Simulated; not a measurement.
# Run report: WH4ClF, molecular dynamics (part 1 of 2)

System: WH4ClF.
Method: RKS PBE-D4/def2-SVP.

It belongs to a series of runs on one base structure; here: dynamics from the start.

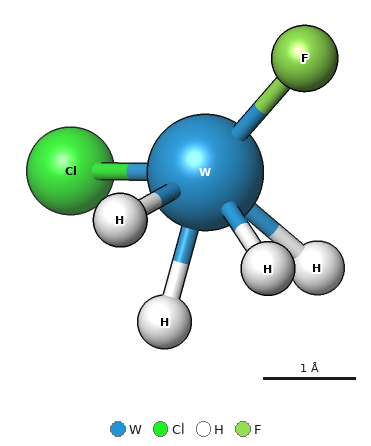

**Figure 1.** The starting structure (ball-and-stick view, seen at a tilt). Sticks mark near contacts. Bond lengths as drawn: Cl–W 2.29 Å, F–W 1.89 Å and H–W 1.68 to 1.69 Å.

**Results in brief**

- outcome: finished
- mean temperature over the second half: 364 K
- trajectory: 100 steps, 50 fs
- ensemble: nve
- temperature in the input: 1000.0 K
- time step: 0.5 fs
- potential energy (last step): −17118.1030 eV
- mean-field energy (last step): −17117.9563 eV
- largest force (length of the vector) (last step): 0.914 eV/Å
- hardware: 1 thread of Arm Neoverse V2, 24 GiB of memory available, shared host
- wall time: 4 min
- peak memory: 0.15 GiB

**Remarks**

So short a trajectory is not equilibrated.

**The input**
```yaml
crystal:
  periodic: [false, false, false]
  atoms:
    - { symbol: W, position_ang: [0.0, 0.369398, 0.377902] }
    - { symbol: Cl, position_ang: [0.0, -0.490028, 2.504582] }
    - { symbol: H, position_ang: [1.422225, -0.209275, -0.29646] }
    - { symbol: F, position_ang: [0.0, 2.074793, -0.445012] }
    - { symbol: H, position_ang: [-1.422225, -0.209275, -0.29646] }
    - { symbol: H, position_ang: [0.0, -1.286706, 0.052337] }
    - { symbol: H, position_ang: [0.0, -0.118907, -1.226888] }
basis:
  gaussian: { orbitals: def2-SVP }
hamiltonian:
  xc: pbe
  dispersion: d4
md:
  timestep: 0.5
  n_steps: 100
  ensemble: nve
  temperature: 1000.0
  initial_velocities: maxwell_boltzmann
  seed: 651464
  masses: [{ species: H, mass: 10.0 }]
```

Launch command:
```bash
dft run input.yaml --threads 1 --pin off --max-ram 2048MiB --backend cpu --events-out ev --progress --plain --runs-dir out
```

**Output**
```
Engine: dft, aarch64-unknown-linux-gnu
Functional definition: PBE
  parameter kappa = 0.804
  parameter beta = 0.06672455060314922
  exchange = pbe_x(kappa = kappa, mu = beta*pi^2/3)
  correlation = pbe_c(beta = beta)
882 factors; their error is unknown
mean field evaluation 1: about -17114.8335 eV, gradient 3.9e1 eV
mean field evaluation 2: about -17089.6080 eV, gradient 1.3e2 eV
mean field evaluation 4: about -17117.9316 eV, gradient 1.0e1 eV
mean field evaluation 8: about -17118.1944 eV, gradient 8.0e-2 eV
mean field evaluation 16: about -17118.1405 eV, gradient 2.5e-5 eV
mean field -17118.14048492 eV, -629.0800597285 hartree, gradient 2.4e-5 eV, S^2 0.000000; 0 other end points of the search recorded, 0 dependent functions left out
the calculation of the forces begins
reference -17118.14054408 eV, -629.0800619024 hartree; 22, 22 occupied and 62, 62 virtual orbitals, 882 factors
md step     0: t =     0.00 fs  T =  1000.0 K  F+E_penalty+E_count = -17118.28724565 eV  E_kin = 0.646300 eV  conserved = -17117.64094565 eV  (30 SCF iters)
these checks for a lower state are left out or cut short: starts, cluster_reference, orbital_swaps, neighbouring_geometries, increment
882 factors; their error is unknown
mean field -17118.13921030 eV, -629.0800128871 hartree, gradient 2.6e-5 eV, S^2 0.000000; 0 other end points of the search recorded, 0 dependent functions left out
the calculation of the forces begins
reference -17118.13926945 eV, -629.0800150608 hartree; 22, 22 occupied and 62, 62 virtual orbitals, 882 factors
md step     1: t =     0.50 fs  T =   998.1 K  F+E_penalty+E_count = -17118.28601188 eV  E_kin = 0.645069 eV  conserved = -17117.64094245 eV  (32 SCF iters, 5 dispersion substeps)
[... from here on the SCF iterations and repeated set-up lines of each step are left out, up to the last step ...]
md step     2: t =     1.00 fs  T =   992.4 K  F+E_penalty+E_count = -17118.28231969 eV  E_kin = 0.641382 eV  conserved = -17117.64093739 eV  (32 SCF iters, 5 dispersion substeps)
md step     3: t =     1.50 fs  T =   983.0 K  F+E_penalty+E_count = -17118.27624181 eV  E_kin = 0.635311 eV  conserved = -17117.64093059 eV  (32 SCF iters, 5 dispersion substeps)
md step     4: t =     2.00 fs  T =   970.1 K  F+E_penalty+E_count = -17118.26787931 eV  E_kin = 0.626957 eV  conserved = -17117.64092201 eV  (32 SCF iters, 5 dispersion substeps)
md step     5: t =     2.50 fs  T =   953.8 K  F+E_penalty+E_count = -17118.25736023 eV  E_kin = 0.616448 eV  conserved = -17117.64091198 eV  (33 SCF iters, 5 dispersion substeps)
md step     6: t =     3.00 fs  T =   934.5 K  F+E_penalty+E_count = -17118.24483665 eV  E_kin = 0.603936 eV  conserved = -17117.64090060 eV  (32 SCF iters, 5 dispersion substeps)
md step     7: t =     3.50 fs  T =   912.3 K  F+E_penalty+E_count = -17118.23048270 eV  E_kin = 0.589595 eV  conserved = -17117.64088802 eV  (32 SCF iters, 5 dispersion substeps)
md step     8: t =     4.00 fs  T =   887.5 K  F+E_penalty+E_count = -17118.21449202 eV  E_kin = 0.573618 eV  conserved = -17117.64087440 eV  (33 SCF iters, 5 dispersion substeps)
md step     9: t =     4.50 fs  T =   860.6 K  F+E_penalty+E_count = -17118.19707513 eV  E_kin = 0.556215 eV  conserved = -17117.64085993 eV  (33 SCF iters, 5 dispersion substeps)
md step    10: t =     5.00 fs  T =   831.8 K  F+E_penalty+E_count = -17118.17845651 eV  E_kin = 0.537612 eV  conserved = -17117.64084476 eV  (33 SCF iters, 5 dispersion substeps)
md step    11: t =     5.50 fs  T =   801.6 K  F+E_penalty+E_count = -17118.15887172 eV  E_kin = 0.518043 eV  conserved = -17117.64082914 eV  (33 SCF iters, 5 dispersion substeps)
md step    12: t =     6.00 fs  T =   770.2 K  F+E_penalty+E_count = -17118.13856401 eV  E_kin = 0.497751 eV  conserved = -17117.64081321 eV  (33 SCF iters, 5 dispersion substeps)
md step    13: t =     6.50 fs  T =   738.0 K  F+E_penalty+E_count = -17118.11778117 eV  E_kin = 0.476984 eV  conserved = -17117.64079729 eV  (33 SCF iters, 5 dispersion substeps)
md step    14: t =     7.00 fs  T =   705.5 K  F+E_penalty+E_count = -17118.09677169 eV  E_kin = 0.455990 eV  conserved = -17117.64078154 eV  (32 SCF iters, 5 dispersion substeps)
md step    15: t =     7.50 fs  T =   673.1 K  F+E_penalty+E_count = -17118.07578138 eV  E_kin = 0.435015 eV  conserved = -17117.64076618 eV  (33 SCF iters, 5 dispersion substeps)
md step    16: t =     8.00 fs  T =   641.0 K  F+E_penalty+E_count = -17118.05504964 eV  E_kin = 0.414298 eV  conserved = -17117.64075152 eV  (33 SCF iters, 5 dispersion substeps)
md step    17: t =     8.50 fs  T =   609.7 K  F+E_penalty+E_count = -17118.03480560 eV  E_kin = 0.394068 eV  conserved = -17117.64073774 eV  (33 SCF iters, 5 dispersion substeps)
md step    18: t =     9.00 fs  T =   579.5 K  F+E_penalty+E_count = -17118.01526474 eV  E_kin = 0.374540 eV  conserved = -17117.64072508 eV  (30 SCF iters, 5 dispersion substeps)
md step    19: t =     9.50 fs  T =   550.7 K  F+E_penalty+E_count = -17117.99662524 eV  E_kin = 0.355912 eV  conserved = -17117.64071358 eV  (33 SCF iters, 5 dispersion substeps)
md step    20: t =    10.00 fs  T =   523.5 K  F+E_penalty+E_count = -17117.97906542 eV  E_kin = 0.338362 eV  conserved = -17117.64070364 eV  (33 SCF iters, 5 dispersion substeps)
md step    21: t =    10.50 fs  T =   498.3 K  F+E_penalty+E_count = -17117.96274037 eV  E_kin = 0.322045 eV  conserved = -17117.64069529 eV  (33 SCF iters, 5 dispersion substeps)
md step    22: t =    11.00 fs  T =   475.2 K  F+E_penalty+E_count = -17117.94778005 eV  E_kin = 0.307091 eV  conserved = -17117.64068865 eV  (34 SCF iters, 5 dispersion substeps)
md step    23: t =    11.50 fs  T =   454.3 K  F+E_penalty+E_count = -17117.93428747 eV  E_kin = 0.293604 eV  conserved = -17117.64068378 eV  (34 SCF iters, 5 dispersion substeps)
md step    24: t =    12.00 fs  T =   435.8 K  F+E_penalty+E_count = -17117.92233759 eV  E_kin = 0.281657 eV  conserved = -17117.64068073 eV  (33 SCF iters, 5 dispersion substeps)
md step    25: t =    12.50 fs  T =   419.8 K  F+E_penalty+E_count = -17117.91197681 eV  E_kin = 0.271297 eV  conserved = -17117.64067947 eV  (34 SCF iters, 5 dispersion substeps)
md step    26: t =    13.00 fs  T =   406.2 K  F+E_penalty+E_count = -17117.90322311 eV  E_kin = 0.262543 eV  conserved = -17117.64067996 eV  (34 SCF iters, 5 dispersion substeps)
md step    27: t =    13.50 fs  T =   395.1 K  F+E_penalty+E_count = -17117.89606687 eV  E_kin = 0.255385 eV  conserved = -17117.64068210 eV  (34 SCF iters, 5 dispersion substeps)
md step    28: t =    14.00 fs  T =   386.5 K  F+E_penalty+E_count = -17117.89047223 eV  E_kin = 0.249786 eV  conserved = -17117.64068577 eV  (34 SCF iters, 5 dispersion substeps)
md step    29: t =    14.50 fs  T =   380.1 K  F+E_penalty+E_count = -17117.88637907 eV  E_kin = 0.245688 eV  conserved = -17117.64069080 eV  (34 SCF iters, 5 dispersion substeps)
md step    30: t =    15.00 fs  T =   376.0 K  F+E_penalty+E_count = -17117.88370541 eV  E_kin = 0.243008 eV  conserved = -17117.64069703 eV  (34 SCF iters, 5 dispersion substeps)
md step    31: t =    15.50 fs  T =   373.9 K  F+E_penalty+E_count = -17117.88235022 eV  E_kin = 0.241646 eV  conserved = -17117.64070423 eV  (34 SCF iters, 5 dispersion substeps)
md step    32: t =    16.00 fs  T =   373.6 K  F+E_penalty+E_count = -17117.88219649 eV  E_kin = 0.241484 eV  conserved = -17117.64071223 eV  (33 SCF iters, 5 dispersion substeps)
md step    33: t =    16.50 fs  T =   375.0 K  F+E_penalty+E_count = -17117.88311447 eV  E_kin = 0.242394 eV  conserved = -17117.64072081 eV  (34 SCF iters, 5 dispersion substeps)
md step    34: t =    17.00 fs  T =   377.9 K  F+E_penalty+E_count = -17117.88496497 eV  E_kin = 0.244235 eV  conserved = -17117.64072976 eV  (34 SCF iters, 5 dispersion substeps)
md step    35: t =    17.50 fs  T =   382.0 K  F+E_penalty+E_count = -17117.88760265 eV  E_kin = 0.246864 eV  conserved = -17117.64073887 eV  (34 SCF iters, 5 dispersion substeps)
md step    36: t =    18.00 fs  T =   387.0 K  F+E_penalty+E_count = -17117.89087912 eV  E_kin = 0.250131 eV  conserved = -17117.64074797 eV  (30 SCF iters, 5 dispersion substeps)
md step    37: t =    18.50 fs  T =   392.8 K  F+E_penalty+E_count = -17117.89464590 eV  E_kin = 0.253889 eV  conserved = -17117.64075688 eV  (34 SCF iters, 5 dispersion substeps)
md step    38: t =    19.00 fs  T =   399.2 K  F+E_penalty+E_count = -17117.89875703 eV  E_kin = 0.257992 eV  conserved = -17117.64076548 eV  (34 SCF iters, 5 dispersion substeps)
md step    39: t =    19.50 fs  T =   405.8 K  F+E_penalty+E_count = -17117.90307141 eV  E_kin = 0.262298 eV  conserved = -17117.64077365 eV  (34 SCF iters, 5 dispersion substeps)
md step    40: t =    20.00 fs  T =   412.6 K  F+E_penalty+E_count = -17117.90745464 eV  E_kin = 0.266673 eV  conserved = -17117.64078126 eV  (34 SCF iters, 5 dispersion substeps)
md step    41: t =    20.50 fs  T =   419.3 K  F+E_penalty+E_count = -17117.91178076 eV  E_kin = 0.270992 eV  conserved = -17117.64078828 eV  (34 SCF iters, 5 dispersion substeps)
md step    42: t =    21.00 fs  T =   425.7 K  F+E_penalty+E_count = -17117.91593328 eV  E_kin = 0.275139 eV  conserved = -17117.64079464 eV  (33 SCF iters, 5 dispersion substeps)
md step    43: t =    21.50 fs  T =   431.7 K  F+E_penalty+E_count = -17117.91980621 eV  E_kin = 0.279006 eV  conserved = -17117.64080043 eV  (34 SCF iters, 5 dispersion substeps)
md step    44: t =    22.00 fs  T =   437.1 K  F+E_penalty+E_count = -17117.92330413 eV  E_kin = 0.282499 eV  conserved = -17117.64080543 eV  (34 SCF iters, 5 dispersion substeps)
md step    45: t =    22.50 fs  T =   441.8 K  F+E_penalty+E_count = -17117.92634299 eV  E_kin = 0.285533 eV  conserved = -17117.64080976 eV  (34 SCF iters, 5 dispersion substeps)
md step    46: t =    23.00 fs  T =   445.7 K  F+E_penalty+E_count = -17117.92884961 eV  E_kin = 0.288036 eV  conserved = -17117.64081345 eV  (34 SCF iters, 5 dispersion substeps)
md step    47: t =    23.50 fs  T =   448.6 K  F+E_penalty+E_count = -17117.93076161 eV  E_kin = 0.289945 eV  conserved = -17117.64081652 eV  (34 SCF iters, 5 dispersion substeps)
md step    48: t =    24.00 fs  T =   450.6 K  F+E_penalty+E_count = -17117.93202699 eV  E_kin = 0.291208 eV  conserved = -17117.64081909 eV  (33 SCF iters, 5 dispersion substeps)
md step    49: t =    24.50 fs  T =   451.5 K  F+E_penalty+E_count = -17117.93260353 eV  E_kin = 0.291782 eV  conserved = -17117.64082115 eV  (34 SCF iters, 5 dispersion substeps)
md step    50: t =    25.00 fs  T =   451.2 K  F+E_penalty+E_count = -17117.93245822 eV  E_kin = 0.291636 eV  conserved = -17117.64082261 eV  (34 SCF iters, 5 dispersion substeps)
md step    51: t =    25.50 fs  T =   449.9 K  F+E_penalty+E_count = -17117.93156709 eV  E_kin = 0.290743 eV  conserved = -17117.64082360 eV  (34 SCF iters, 5 dispersion substeps)
md step    52: t =    26.00 fs  T =   447.3 K  F+E_penalty+E_count = -17117.92991436 eV  E_kin = 0.289090 eV  conserved = -17117.64082415 eV  (34 SCF iters, 5 dispersion substeps)
md step    53: t =    26.50 fs  T =   443.6 K  F+E_penalty+E_count = -17117.92749239 eV  E_kin = 0.286668 eV  conserved = -17117.64082455 eV  (34 SCF iters, 5 dispersion substeps)
md step    54: t =    27.00 fs  T =   438.6 K  F+E_penalty+E_count = -17117.92430038 eV  E_kin = 0.283476 eV  conserved = -17117.64082434 eV  (31 SCF iters, 5 dispersion substeps)
md step    55: t =    27.50 fs  T =   432.5 K  F+E_penalty+E_count = -17117.92034559 eV  E_kin = 0.279522 eV  conserved = -17117.64082370 eV  (34 SCF iters, 5 dispersion substeps)
md step    56: t =    28.00 fs  T =   425.2 K  F+E_penalty+E_count = -17117.91564243 eV  E_kin = 0.274820 eV  conserved = -17117.64082261 eV  (34 SCF iters, 5 dispersion substeps)
md step    57: t =    28.50 fs  T =   416.8 K  F+E_penalty+E_count = -17117.91021274 eV  E_kin = 0.269392 eV  conserved = -17117.64082111 eV  (33 SCF iters, 5 dispersion substeps)
md step    58: t =    29.00 fs  T =   407.3 K  F+E_penalty+E_count = -17117.90408588 eV  E_kin = 0.263267 eV  conserved = -17117.64081905 eV  (33 SCF iters, 5 dispersion substeps)
md step    59: t =    29.50 fs  T =   396.8 K  F+E_penalty+E_count = -17117.89729950 eV  E_kin = 0.256483 eV  conserved = -17117.64081662 eV  (33 SCF iters, 5 dispersion substeps)
md step    60: t =    30.00 fs  T =   385.4 K  F+E_penalty+E_count = -17117.88989936 eV  E_kin = 0.249086 eV  conserved = -17117.64081365 eV  (33 SCF iters, 5 dispersion substeps)
md step    61: t =    30.50 fs  T =   373.1 K  F+E_penalty+E_count = -17117.88194032 eV  E_kin = 0.241130 eV  conserved = -17117.64081012 eV  (33 SCF iters, 5 dispersion substeps)
md step    62: t =    31.00 fs  T =   360.0 K  F+E_penalty+E_count = -17117.87348661 eV  E_kin = 0.232681 eV  conserved = -17117.64080591 eV  (33 SCF iters, 5 dispersion substeps)
md step    63: t =    31.50 fs  T =   346.3 K  F+E_penalty+E_count = -17117.86461271 eV  E_kin = 0.223812 eV  conserved = -17117.64080105 eV  (33 SCF iters, 5 dispersion substeps)
md step    64: t =    32.00 fs  T =   332.1 K  F+E_penalty+E_count = -17117.85540362 eV  E_kin = 0.214608 eV  conserved = -17117.64079560 eV  (33 SCF iters, 5 dispersion substeps)
md step    65: t =    32.50 fs  T =   317.4 K  F+E_penalty+E_count = -17117.84595512 eV  E_kin = 0.205166 eV  conserved = -17117.64078945 eV  (33 SCF iters, 5 dispersion substeps)
md step    66: t =    33.00 fs  T =   302.6 K  F+E_penalty+E_count = -17117.83637420 eV  E_kin = 0.195592 eV  conserved = -17117.64078259 eV  (33 SCF iters, 5 dispersion substeps)
md step    67: t =    33.50 fs  T =   287.8 K  F+E_penalty+E_count = -17117.82677890 eV  E_kin = 0.186004 eV  conserved = -17117.64077500 eV  (33 SCF iters, 5 dispersion substeps)
md step    68: t =    34.00 fs  T =   273.1 K  F+E_penalty+E_count = -17117.81729820 eV  E_kin = 0.176531 eV  conserved = -17117.64076678 eV  (33 SCF iters, 5 dispersion substeps)
md step    69: t =    34.50 fs  T =   258.9 K  F+E_penalty+E_count = -17117.80807109 eV  E_kin = 0.167313 eV  conserved = -17117.64075798 eV  (33 SCF iters, 5 dispersion substeps)
md step    70: t =    35.00 fs  T =   245.2 K  F+E_penalty+E_count = -17117.79924565 eV  E_kin = 0.158497 eV  conserved = -17117.64074865 eV  (33 SCF iters, 5 dispersion substeps)
md step    71: t =    35.50 fs  T =   232.5 K  F+E_penalty+E_count = -17117.79097751 eV  E_kin = 0.150239 eV  conserved = -17117.64073885 eV  (33 SCF iters, 5 dispersion substeps)
md step    72: t =    36.00 fs  T =   220.8 K  F+E_penalty+E_count = -17117.78342813 eV  E_kin = 0.142699 eV  conserved = -17117.64072887 eV  (33 SCF iters, 5 dispersion substeps)
md step    73: t =    36.50 fs  T =   210.5 K  F+E_penalty+E_count = -17117.77676197 eV  E_kin = 0.136043 eV  conserved = -17117.64071881 eV  (31 SCF iters, 5 dispersion substeps)
md step    74: t =    37.00 fs  T =   201.8 K  F+E_penalty+E_count = -17117.77114393 eV  E_kin = 0.130435 eV  conserved = -17117.64070889 eV  (33 SCF iters, 5 dispersion substeps)
md step    75: t =    37.50 fs  T =   195.0 K  F+E_penalty+E_count = -17117.76673591 eV  E_kin = 0.126037 eV  conserved = -17117.64069933 eV  (33 SCF iters, 5 dispersion substeps)
md step    76: t =    38.00 fs  T =   190.3 K  F+E_penalty+E_count = -17117.76369324 eV  E_kin = 0.123003 eV  conserved = -17117.64069038 eV  (33 SCF iters, 5 dispersion substeps)
md step    77: t =    38.50 fs  T =   188.0 K  F+E_penalty+E_count = -17117.76216068 eV  E_kin = 0.121478 eV  conserved = -17117.64068231 eV  (33 SCF iters, 5 dispersion substeps)
md step    78: t =    39.00 fs  T =   188.1 K  F+E_penalty+E_count = -17117.76226842 eV  E_kin = 0.121593 eV  conserved = -17117.64067538 eV  (34 SCF iters, 5 dispersion substeps)
md step    79: t =    39.50 fs  T =   191.0 K  F+E_penalty+E_count = -17117.76412791 eV  E_kin = 0.123458 eV  conserved = -17117.64066984 eV  (34 SCF iters, 5 dispersion substeps)
md step    80: t =    40.00 fs  T =   196.8 K  F+E_penalty+E_count = -17117.76782795 eV  E_kin = 0.127162 eV  conserved = -17117.64066594 eV  (34 SCF iters, 5 dispersion substeps)
md step    81: t =    40.50 fs  T =   205.4 K  F+E_penalty+E_count = -17117.77343101 eV  E_kin = 0.132767 eV  conserved = -17117.64066388 eV  (34 SCF iters, 5 dispersion substeps)
md step    82: t =    41.00 fs  T =   217.1 K  F+E_penalty+E_count = -17117.78096994 eV  E_kin = 0.140306 eV  conserved = -17117.64066383 eV  (34 SCF iters, 5 dispersion substeps)
md step    83: t =    41.50 fs  T =   231.7 K  F+E_penalty+E_count = -17117.79044558 eV  E_kin = 0.149780 eV  conserved = -17117.64066597 eV  (34 SCF iters, 5 dispersion substeps)
```
